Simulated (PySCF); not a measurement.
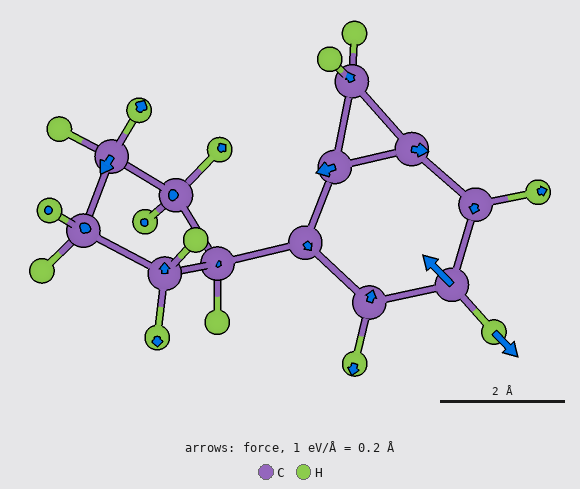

Starting geometry of C12H14 with the computed forces as blue arrows. Style: ball-and-stick. Shown face on.

The start comes from GFN2-xTB. Its atoms were then displaced at random by about 0.01 Å.

Computed with PBE0-D3(BJ)/def2-SVP geometry optimisation, gas phase (PySCF 2.14.0, density-fitted response routines). 

Is this structure relaxed? If not, where do the atoms go?

It isn't relaxed: the largest force vector, on a C atom, is 3.49 eV/Å. The final displacements follow the starting forces only in part (cosine between the two patterns 0.40). Over 6 geometry steps the energy falls by 0.266 eV. The atom that moves furthest after the best rigid fit is an H atom (0.074 Å). Largest moves by element: H 0.074 Å, C 0.048 Å. Some distances before and after: C–H 1.025 → 1.094 Å, C–C 1.553 → 1.525 Å, C–H 1.066 → 1.094 Å, C–C 1.467 → 1.493 Å. Among the angles between lasting bonds that change: H–C–H 110.5° → 106.8°, C–C–H 111.3° → 113.8°, C–C–H 110.9° → 113.0°.

The PBE0-D3(BJ)/def2-SVP geometry optimisation behind this (26 atoms in its input) took 3 min of wall time on 2 threads of Intel Xeon Platinum 8259CL, with a peak memory of 1.6 GiB. The host was shared with other jobs.
